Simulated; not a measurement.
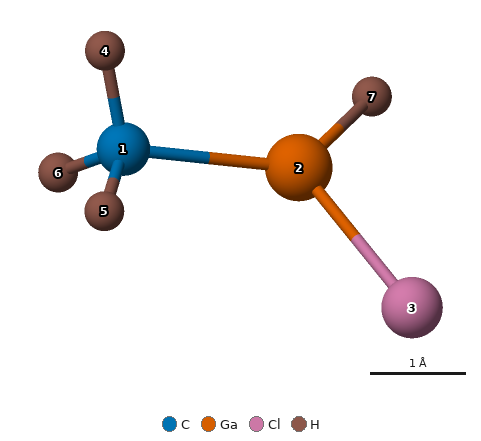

*The starting structure (ball-and-stick view, seen at a tilt; atoms are numbered from 1 in the order of the input). Sticks mark near contacts.*

# Run report: CH$_{4}$ClGa (charge −1), geometry relaxation

CH$_{4}$ClGa, charge −1, multiplicity 2, computed with B3LYP/def2-SVP, UKS.

The geometry comes from this level: PBE0-D4/def2-TZVP. Figures and captions count atoms from 1; the log counts them from 0 in places.

The input
```yaml
crystal:
  periodic: [false, false, false]
  atoms:
    - {symbol: C, position_ang: [-0.730500, 0.588300, -0.200700]}
    - {symbol: Ga, position_ang: [0.846300, -0.538100, 0.035700]}
    - {symbol: Cl, position_ang: [0.865000, -1.794800, 1.792800]}
    - {symbol: H, position_ang: [-0.435900, 1.637200, -0.283800]}
    - {symbol: H, position_ang: [-1.418300, 0.473600, 0.636300]}
    - {symbol: H, position_ang: [-1.245900, 0.318700, -1.126000]}
    - {symbol: H, position_ang: [2.119300, -0.684800, -0.854300]}
basis:
  gaussian: {orbitals: def2-SVP}
total_charge: -1
magnetization: {spin_polarized: true, initial_magnetization: 1}
hamiltonian: {xc: {name: B3LYP}}
relax: {}
```

Machine: 1 thread of Arm Neoverse N1, 54 GiB of memory available, shared host.

Launch command:
```bash
dft run run.yaml --threads 1 --pin off --max-ram 3480MiB --events-out events.jsonl --progress --plain --runs-dir runs
```

Output
```
The last accepted step is kept in runs//last_step.txt (removed where the run ends without a failure and the disk answers)
Functional definition: B3LYP
  name "B3LYP"
  parameter a0 = 0.2
  parameter ax = 0.72
  parameter ac = 0.81
  exchange = (1 - a0 - ax)*slater_x + ax*b88_x + a0*exact_x
  correlation = (1 - ac)*vwn_rpa_c + ac*lyp_c
888 factors; integrals over basis functions are off by at most 3.3e-4 eV
mean field evaluation 1: about -65991.2014 eV, gradient 2.7e1 eV
mean field evaluation 2: about -65988.9882 eV, gradient 3.5e1 eV
mean field evaluation 4: about -65994.2047 eV, gradient 7.4e-1 eV
mean field evaluation 8: about -65994.2124 eV, gradient 2.8e-2 eV
mean field evaluation 16: about -65994.2125 eV, gradient 5.8e-5 eV
mean field -65994.21245273 eV, -2425.2425751539 hartree, gradient 5.8e-5 eV, S^2 0.752766; 0 other end points of the search recorded, 0 dependent functions left out
the calculation of the forces begins
reference -65994.21267996 eV, -2425.2425835046 hartree; 30, 29 occupied and 54, 55 virtual orbitals, 888 factors
relax step   1: F+E_penalty+E_count = -65994.21245273 eV  Δ(F+E_penalty+E_count) = +0.000e0 eV  max|allowed force component| = 1.473e0 eV/Å  Δτ_max = 0.0000 Å  (28 SCF iters, accepted)
these checks for a lower state are left out or cut short: starts, cluster_reference, orbital_swaps, neighbouring_geometries, increment
888 factors; integrals over basis functions are off by at most 3.5e-4 eV
mean field -65994.36552254 eV, -2425.2482003657 hartree, gradient 2.0e-5 eV, S^2 0.752965; 0 other end points of the search recorded, 0 dependent functions left out
[... from here on the field's lines of each further geometry are left out, up to the last ...]
relax step   2: F+E_penalty+E_count = -65994.36552254 eV  Δ(F+E_penalty+E_count) = -1.531e-1 eV  max|allowed force component| = 3.780e-1 eV/Å  Δτ_max = 0.1003 Å  (31 SCF iters, accepted)
relax step   3: F+E_penalty+E_count = -65994.38734709 eV  Δ(F+E_penalty+E_count) = -2.182e-2 eV  max|allowed force component| = 2.333e-1 eV/Å  Δτ_max = 0.0526 Å  (31 SCF iters, accepted)
relax step   4: F+E_penalty+E_count = -65994.52710524 eV  Δ(F+E_penalty+E_count) = -1.398e-1 eV  max|allowed force component| = 1.197e0 eV/Å  Δτ_max = 0.1574 Å  (36 SCF iters, accepted)
relax step   5: F+E_penalty+E_count = -65994.84764661 eV  Δ(F+E_penalty+E_count) = -3.205e-1 eV  max|allowed force component| = 8.578e-1 eV/Å  Δτ_max = 0.1948 Å  (32 SCF iters, accepted)
relax step   6: F+E_penalty+E_count = -65994.98288321 eV  Δ(F+E_penalty+E_count) = -1.352e-1 eV  max|allowed force component| = 4.300e-1 eV/Å  Δτ_max = 0.1981 Å  (32 SCF iters, accepted)
relax step   7: F+E_penalty+E_count = -65995.04165329 eV  Δ(F+E_penalty+E_count) = -5.877e-2 eV  max|allowed force component| = 1.652e-1 eV/Å  Δτ_max = 0.1256 Å  (31 SCF iters, accepted)
relax step   8: F+E_penalty+E_count = -65995.05269254 eV  Δ(F+E_penalty+E_count) = -1.104e-2 eV  max|allowed force component| = 2.851e-1 eV/Å  Δτ_max = 0.1536 Å  (31 SCF iters, accepted)
relax step   9: F+E_penalty+E_count = -65995.02752398 eV  Δ(F+E_penalty+E_count) = +2.517e-2 eV  max|allowed force component| = 4.745e-1 eV/Å  Δτ_max = 0.1821 Å  (30 SCF iters, rejected (line search))
relax step  10: F+E_penalty+E_count = -65995.05688019 eV  Δ(F+E_penalty+E_count) = -4.188e-3 eV  max|allowed force component| = 2.143e-1 eV/Å  Δτ_max = 0.0842 Å  (27 SCF iters, accepted)
relax step  11: F+E_penalty+E_count = -65995.05997198 eV  Δ(F+E_penalty+E_count) = -3.092e-3 eV  max|allowed force component| = 8.096e-2 eV/Å  Δτ_max = 0.0227 Å  (27 SCF iters, accepted)
relax step  12: F+E_penalty+E_count = -65995.06210065 eV  Δ(F+E_penalty+E_count) = -2.129e-3 eV  max|allowed force component| = 6.246e-2 eV/Å  Δτ_max = 0.0556 Å  (28 SCF iters, accepted)
relax step  13: F+E_penalty+E_count = -65995.05745830 eV  Δ(F+E_penalty+E_count) = +4.642e-3 eV  max|allowed force component| = 3.542e-1 eV/Å  Δτ_max = 0.1468 Å  (30 SCF iters, rejected (line search))
relax step  14: F+E_penalty+E_count = -65995.05808234 eV  Δ(F+E_penalty+E_count) = +4.018e-3 eV  max|allowed force component| = 2.204e-1 eV/Å  Δτ_max = 0.0734 Å  (30 SCF iters, rejected (line search))
relax step  15: F+E_penalty+E_count = -65995.06243195 eV  Δ(F+E_penalty+E_count) = -3.313e-4 eV  max|allowed force component| = 7.546e-2 eV/Å  Δτ_max = 0.0367 Å  (28 SCF iters, accepted)
relax step  16: F+E_penalty+E_count = -65995.06291835 eV  Δ(F+E_penalty+E_count) = -4.864e-4 eV  max|allowed force component| = 1.669e-1 eV/Å  Δτ_max = 0.0993 Å  (30 SCF iters, accepted)
relax step  17: F+E_penalty+E_count = -65995.06493619 eV  Δ(F+E_penalty+E_count) = -2.018e-3 eV  max|allowed force component| = 1.788e-2 eV/Å  Δτ_max = 0.0194 Å  (28 SCF iters, accepted)
relax step  18: F+E_penalty+E_count = -65995.06496918 eV  Δ(F+E_penalty+E_count) = -3.300e-5 eV  max|allowed force component| = 1.410e-2 eV/Å  Δτ_max = 0.0094 Å  (26 SCF iters, accepted)
the calculation of the forces begins
reference -65995.06522716 eV, -2425.2739140364 hartree; 30, 29 occupied and 54, 55 virtual orbitals, 888 factors
relax step  19: F+E_penalty+E_count = -65995.06500019 eV  Δ(F+E_penalty+E_count) = -3.100e-5 eV  max|allowed force component| = 7.672e-3 eV/Å  Δτ_max = 0.0070 Å  (24 SCF iters, accepted)
```

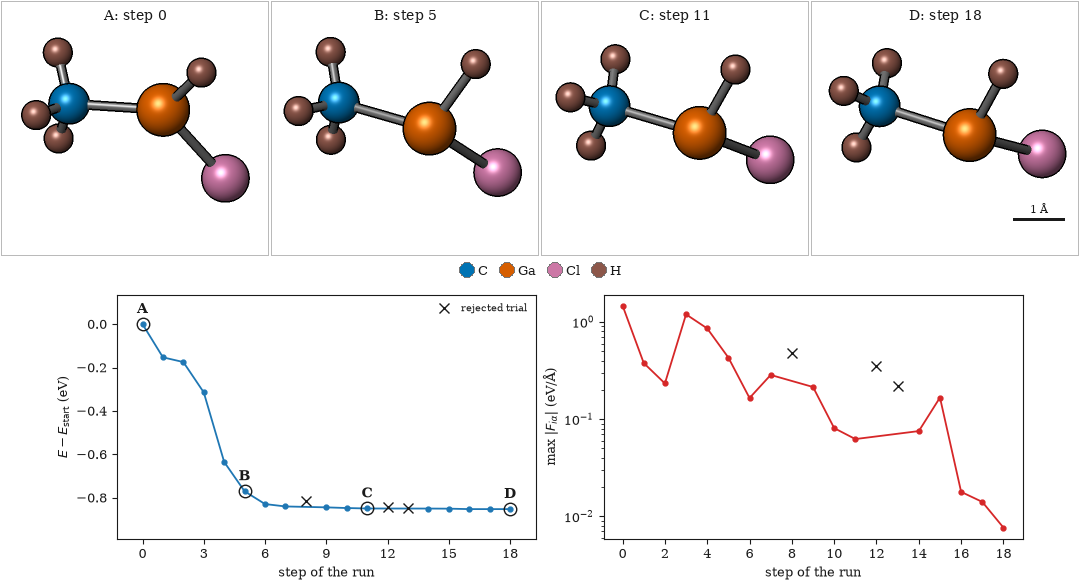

*Frames of the relaxation (ball-and-stick view, seen at a tilt) above the curves, on which the letters mark them (the first geometry is step 0 here and step 1 in the log).*

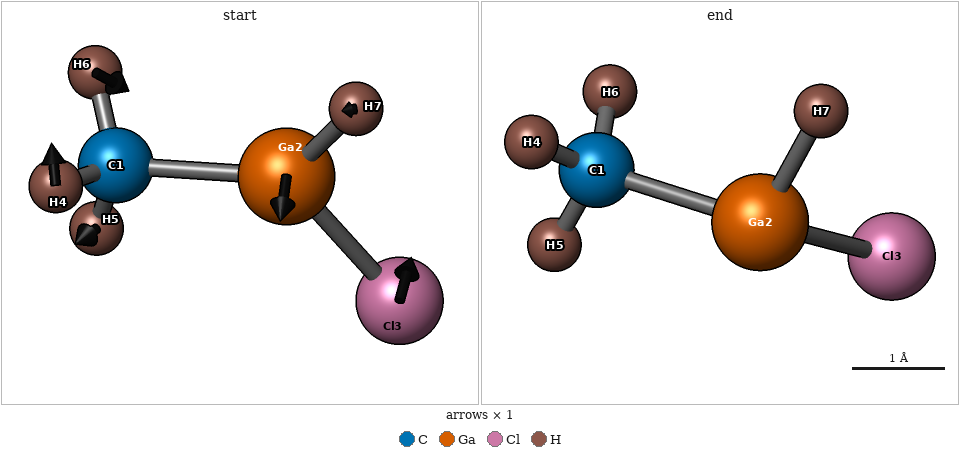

*Before (left) and after (right) the relaxation, at one scale (ball-and-stick view, seen at a tilt). The black arrows give the displacements, at true length.*

The largest move after the best rigid fit is that of Cl3, 0.62 Å. By element the largest moves are Cl 0.62 Å, Ga 0.60 Å, H 0.54 Å, C 0.07 Å. Among the contacts that change: Ga2–Cl3 2.160 → 2.347 Å, C1–Ga2 1.952 → 2.057 Å, Ga2–H7 1.560 → 1.639 Å, C1–H5 1.089 → 1.104 Å. Among the angles that change: C1–Ga2–H7 130.1° → 111.3°, C1–Ga2–Cl3 116.2° → 105.4°, Cl3–Ga2–H7 113.7° → 106.2°. Over 18 geometry steps the energy falls by 0.853 eV. Largest force component: 1.5 eV/Å at the start, 0.0077 eV/Å at the end. The line search rejected the trial steps at points 8, 12, 13 (counted from 0) and went back. (Atoms are counted from 1 in the order of the input.)

```
888 factors; integrals over basis functions are off by at most 3.4e-4 eV
mean field -65995.06500019 eV, -2425.2739056953 hartree, gradient 1.4e-5 eV, S^2 0.751046; 1 other end points of the search recorded, 0 dependent functions left out
the calculation of the forces begins
reference -65995.06522716 eV, -2425.2739140364 hartree; 30, 29 occupied and 54, 55 virtual orbitals, 888 factors
Total energy: -65995.06522716 eV, -2425.2739140364 hartree
Atom 0 at    -0.688711     0.616983    -0.154224 Å, force     0.001979     0.005681    -0.001771 eV/Å
Atom 1 at     1.126819    -0.170650     0.406073 Å, force    -0.007672     0.004184     0.003824 eV/Å
Atom 2 at     0.626303    -2.211185     1.451077 Å, force     0.001627    -0.000757    -0.001608 eV/Å
Atom 3 at    -0.544909     1.533913    -0.755962 Å, force    -0.001175    -0.005099     0.003062 eV/Å
Atom 4 at    -1.308628     0.878221     0.720776 Å, force     0.000552    -0.002560    -0.005071 eV/Å
Atom 5 at    -1.255146    -0.109292    -0.766694 Å, force     0.002772     0.002186     0.004945 eV/Å
Atom 6 at     2.044272    -0.537890    -0.901047 Å, force     0.001918    -0.003635    -0.003381 eV/Å
Dipole moment:    -0.221536     0.195382    -0.053307 e Å
```

Trajectory as extended XYZ (Å, eV, eV/Å), 19 frames, from step=1 to step=19
```
7
Properties=species:S:1:pos:R:3:forces:R:3 step=1 energy=-65994.21245
C    -0.7305    0.5883   -0.2007   -0.2087   0.3117  -0.3650
Ga    0.8463   -0.5381    0.0357    0.7352   0.3462  -1.0657
Cl    0.8650   -1.7948    1.7928   -0.0239  -1.0345   1.4728
H    -0.4359    1.6372   -0.2838   -0.0603   0.3912   0.0418
H    -1.4183    0.4736    0.6363   -0.2783  -0.0159   0.3102
H    -1.2459    0.3187   -1.1260   -0.3313  -0.0145  -0.2228
H     2.1193   -0.6848   -0.8543    0.1673   0.0158  -0.1712
7
Properties=species:S:1:pos:R:3:forces:R:3 step=2 energy=-65994.36552
C    -0.7306    0.6015   -0.2254   -0.1772   0.1191  -0.0970
Ga    0.8792   -0.5521    0.0318    0.3208   0.1546  -0.3780
Cl    0.8691   -1.8553    1.8728   -0.0333  -0.2542   0.3574
H    -0.4721    1.6698   -0.2914    0.0252   0.0841   0.0334
H    -1.4056    0.4715    0.6315   -0.0989  -0.0062   0.1150
H    -1.2934    0.3473   -1.1376   -0.0647  -0.0420  -0.0468
H     2.1533   -0.6828   -0.8817    0.0282  -0.0555   0.0160
7
Properties=species:S:1:pos:R:3:forces:R:3 step=3 energy=-65994.38735
C    -0.7400    0.6081   -0.2286   -0.1024  -0.0046  -0.0727
Ga    0.9103   -0.5342    0.0094    0.1573   0.2333   0.0387
Cl    0.8513   -1.8610    1.8823   -0.0365  -0.0818   0.0252
H    -0.4942    1.6834   -0.2873    0.0162  -0.0481   0.0033
H    -1.4047    0.4676    0.6413    0.0529  -0.0276  -0.0031
H    -1.3188    0.3494   -1.1336   -0.0003   0.0047   0.0196
H     2.1962   -0.7132   -0.8834   -0.0873  -0.0759  -0.0111
7
Properties=species:S:1:pos:R:3:forces:R:3 step=4 energy=-65994.52711
C    -0.7463    0.6270   -0.2303   -0.2606  -0.4071  -0.2727
Ga    1.0109   -0.4161    0.0355    0.3474   0.9840   1.1970
Cl    0.7734   -1.9312    1.8483   -0.0876   0.0194  -0.4860
H    -0.5616    1.7175   -0.3430    0.0918  -0.3584  -0.0146
H    -1.3681    0.4891    0.6819    0.2569  -0.0116  -0.2184
H    -1.3573    0.2862   -1.0973    0.0299   0.1600   0.1452
H     2.2490   -0.7725   -0.8951   -0.3777  -0.3863  -0.3504
7
Properties=species:S:1:pos:R:3:forces:R:3 step=5 energy=-65994.84765
C    -0.7477    0.6162   -0.2402   -0.0819  -0.1858  -0.0389
Ga    1.1070   -0.2721    0.1248    0.0853   0.4183   0.8578
Cl    0.7399   -1.9526    1.8065   -0.0133   0.1607  -0.4207
H    -0.5824    1.7089   -0.3526   -0.0154  -0.2311  -0.0460
H    -1.3548    0.4747    0.6820    0.2238  -0.0008  -0.2206
H    -1.3722    0.2712   -1.0967    0.2000   0.0213   0.1087
H     2.2100   -0.8461   -0.9239   -0.3985  -0.1827  -0.2402
7
Properties=species:S:1:pos:R:3:forces:R:3 step=6 energy=-65994.98288
C    -0.7170    0.6032   -0.2296    0.1341   0.1515   0.1547
Ga    1.1627   -0.1590    0.2776    0.0089  -0.4300  -0.4219
Cl    0.7216   -1.9648    1.7484    0.0187   0.1293  -0.0817
H    -0.5919    1.6929   -0.3712   -0.0672   0.0167  -0.0523
H    -1.3534    0.4716    0.6631   -0.0251  -0.0111  -0.0023
H    -1.2847    0.2191   -1.1028    0.2672  -0.1435   0.0466
H     2.0627   -0.8629   -0.9856   -0.3366   0.2870   0.3568
7
Properties=species:S:1:pos:R:3:forces:R:3 step=7 energy=-65995.04165
C    -0.6923    0.6121   -0.2016   -0.0519   0.1031  -0.0174
Ga    1.1534   -0.1774    0.2980    0.0153  -0.0603  -0.1348
Cl    0.7052   -1.9936    1.7222   -0.0016   0.0141  -0.0416
H    -0.5919    1.6947   -0.4200   -0.0133  -0.1045  -0.0252
H    -1.3637    0.5193    0.6719    0.0077  -0.0194  -0.0645
H    -1.1933    0.1377   -1.0745    0.1531   0.0100   0.1652
H     1.9827   -0.7928   -0.9961   -0.1094   0.0569   0.1182
7
Properties=species:S:1:pos:R:3:forces:R:3 step=8 energy=-65995.05269
C    -0.6793    0.6280   -0.1774    0.1505  -0.0611   0.2851
Ga    1.1529   -0.1607    0.3482   -0.0446  -0.0274  -0.0773
Cl    0.6778   -2.0594    1.6480   -0.0034   0.0183  -0.0078
H    -0.5829    1.6683   -0.5225   -0.0033   0.1394  -0.0522
H    -1.3667    0.6059    0.6846   -0.0355   0.0381  -0.0082
H    -1.1214    0.0332   -0.9880   -0.1190  -0.1168  -0.1666
H     1.9196   -0.7152   -0.9929    0.0553   0.0095   0.0270
7
Properties=species:S:1:pos:R:3:forces:R:3 step=9 energy=-65995.02752 accepted=F
C    -0.7022    0.6269   -0.1601    0.0131  -0.0925  -0.3901
Ga    1.1250   -0.1950    0.2854    0.1829   0.2109   0.4745
Cl    0.6507   -2.0898    1.5871   -0.0195  -0.0374  -0.0715
H    -0.5893    1.6416   -0.5894    0.0100  -0.0639   0.0317
H    -1.3540    0.7014    0.7258    0.0724  -0.0426   0.0499
H    -1.2196    0.0013   -0.9151   -0.0772   0.0668   0.0517
H     2.0894   -0.6863   -0.9337   -0.1819  -0.0413  -0.1463
7
Properties=species:S:1:pos:R:3:forces:R:3 step=10 energy=-65995.05688
C    -0.6813    0.6266   -0.1634   -0.0620  -0.0182  -0.2143
Ga    1.1481   -0.1637    0.3504   -0.0018   0.0156   0.0501
Cl    0.6498   -2.0930    1.5932    0.0026   0.0013  -0.0119
H    -0.5783    1.6496   -0.5873   -0.0373  -0.2035   0.0777
H    -1.3546    0.6758    0.7122    0.0374   0.0130  -0.0839
H    -1.1559   -0.0226   -0.9352    0.0506   0.1910   0.1980
H     1.9722   -0.6726   -0.9698    0.0105   0.0007  -0.0158
7
Properties=species:S:1:pos:R:3:forces:R:3 step=11 energy=-65995.05997
C    -0.6827    0.6226   -0.1657    0.0110  -0.0162  -0.0810
Ga    1.1485   -0.1653    0.3475   -0.0225   0.0146   0.0604
Cl    0.6457   -2.0953    1.5868    0.0083  -0.0038  -0.0123
H    -0.5783    1.6382   -0.5930   -0.0059  -0.0366   0.0150
H    -1.3482    0.6847    0.7124    0.0101   0.0090  -0.0075
H    -1.1752   -0.0167   -0.9247   -0.0017   0.0347   0.0484
H     1.9902   -0.6681   -0.9631    0.0006  -0.0017  -0.0231
7
Properties=species:S:1:pos:R:3:forces:R:3 step=12 energy=-65995.06210
C    -0.6839    0.6227   -0.1621   -0.0017   0.0131  -0.0256
Ga    1.1424   -0.1647    0.3630   -0.0104  -0.0002   0.0625
Cl    0.6410   -2.1300    1.5484    0.0038   0.0088  -0.0120
H    -0.5711    1.6139   -0.6417   -0.0006  -0.0343   0.0241
H    -1.3397    0.7387    0.7190    0.0279   0.0067  -0.0310
H    -1.1939   -0.0456   -0.8811   -0.0228   0.0026   0.0105
H     2.0052   -0.6349   -0.9455    0.0038   0.0034  -0.0285
7
Properties=species:S:1:pos:R:3:forces:R:3 step=13 energy=-65995.05746 accepted=F
C    -0.6836    0.6141   -0.1532   -0.2612   0.2241  -0.0009
Ga    1.1309   -0.1721    0.4032    0.0082  -0.0282   0.0149
Cl    0.6078   -2.2109    1.4617    0.0338   0.0501  -0.0510
H    -0.5426    1.5413   -0.7622   -0.0695  -0.3138   0.2107
H    -1.3082    0.8738    0.7353    0.2063  -0.0877  -0.3542
H    -1.2485   -0.1226   -0.7686    0.0997   0.1867   0.1421
H     2.0443   -0.5236   -0.9163   -0.0174  -0.0311   0.0384
7
Properties=species:S:1:pos:R:3:forces:R:3 step=14 energy=-65995.05808 accepted=F
C    -0.6815    0.6066   -0.1724   -0.0561   0.0425   0.1632
Ga    1.1342   -0.1678    0.4043   -0.0176  -0.0302  -0.2204
Cl    0.6342   -2.1657    1.5136    0.0068  -0.0405   0.0267
H    -0.5414    1.5707   -0.6932   -0.0030   0.0289  -0.0324
H    -1.3029    0.7933    0.7209   -0.0569   0.0341  -0.0327
H    -1.2501   -0.0674   -0.8412    0.0853  -0.0289   0.0136
H     2.0075   -0.5697   -0.9320    0.0415  -0.0060   0.0820
7
Properties=species:S:1:pos:R:3:forces:R:3 step=15 energy=-65995.06243
C    -0.6886    0.6215   -0.1643   -0.0072  -0.0220   0.0020
Ga    1.1277   -0.1807    0.3757    0.0509   0.0755   0.0165
Cl    0.6596   -2.1586    1.5431   -0.0211  -0.0131  -0.0213
H    -0.5536    1.5991   -0.6649    0.0083  -0.0298   0.0121
H    -1.3387    0.7752    0.7146    0.0116   0.0040  -0.0154
H    -1.2184   -0.0499   -0.8657   -0.0185   0.0013   0.0000
H     2.0120   -0.6064   -0.9384   -0.0240  -0.0158   0.0060
7
Properties=species:S:1:pos:R:3:forces:R:3 step=16 energy=-65995.06292
C    -0.6904    0.6182   -0.1583   -0.1415   0.0989   0.0296
Ga    1.1248   -0.1659    0.4068    0.0328  -0.0566  -0.0596
Cl    0.6461   -2.2070    1.4618   -0.0150   0.0118   0.0142
H    -0.5432    1.5511   -0.7435   -0.0331  -0.1406   0.0803
H    -1.3182    0.8647    0.7232    0.1006  -0.0380  -0.1669
H    -1.2566   -0.0992   -0.7885    0.0728   0.0844   0.0722
H     2.0376   -0.5618   -0.9015   -0.0165   0.0401   0.0301
7
Properties=species:S:1:pos:R:3:forces:R:3 step=17 energy=-65995.06494
C    -0.6897    0.6178   -0.1554    0.0046  -0.0030  -0.0069
Ga    1.1251   -0.1714    0.4029    0.0179   0.0123   0.0028
Cl    0.6298   -2.2077    1.4557   -0.0055  -0.0080   0.0012
H    -0.5471    1.5388   -0.7508    0.0014  -0.0025   0.0014
H    -1.3094    0.8721    0.7215   -0.0044  -0.0008  -0.0011
H    -1.2550   -0.1050   -0.7728   -0.0032   0.0002   0.0025
H     2.0463   -0.5446   -0.9010   -0.0108   0.0017   0.0002
7
Properties=species:S:1:pos:R:3:forces:R:3 step=18 energy=-65995.06497
C    -0.6899    0.6177   -0.1547    0.0110  -0.0032   0.0038
Ga    1.1255   -0.1716    0.4071   -0.0141   0.0079   0.0071
Cl    0.6324   -2.2146    1.4507   -0.0039   0.0015  -0.0004
H    -0.5438    1.5338   -0.7568    0.0017   0.0004  -0.0011
H    -1.3099    0.8812    0.7193   -0.0022  -0.0025   0.0005
H    -1.2575   -0.1074   -0.7672    0.0006  -0.0024   0.0022
H     2.0432   -0.5391   -0.8985    0.0069  -0.0017  -0.0121
7
Properties=species:S:1:pos:R:3:forces:R:3 step=19 energy=-65995.06500
C    -0.6887    0.6170   -0.1542    0.0020   0.0057  -0.0018
Ga    1.1268   -0.1706    0.4061   -0.0077   0.0042   0.0038
Cl    0.6263   -2.2112    1.4511    0.0016  -0.0008  -0.0016
H    -0.5449    1.5339   -0.7560   -0.0012  -0.0051   0.0031
H    -1.3086    0.8782    0.7208    0.0006  -0.0026  -0.0051
H    -1.2551   -0.1093   -0.7667    0.0028   0.0022   0.0049
H     2.0443   -0.5379   -0.9010    0.0019  -0.0036  -0.0034
```

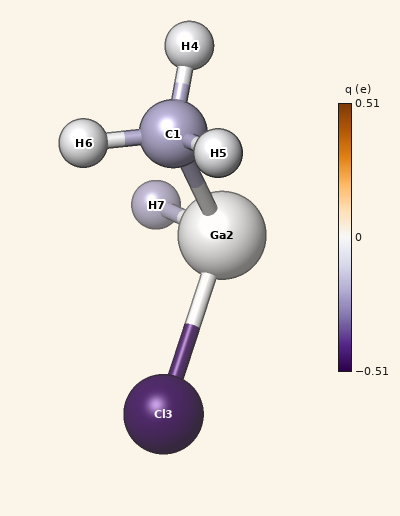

*Mulliken charges, as the colour of each atom (ball-and-stick view, seen at an oblique angle; atoms are numbered from 1 in the order of the input).*

By element: C −0.20, Ga −0.01, Cl −0.49 and H −0.23 to −0.02 e.

Key numbers

```tsv
quantity	value
outcome	converged
total energy	−2425.273914 hartree
basis functions	84
largest force	0.010 eV/Å
⟨S²⟩	0.751
SCF solution under orbital rotations	stable
wall time	3.2 min
peak memory	0.24 GiB
```
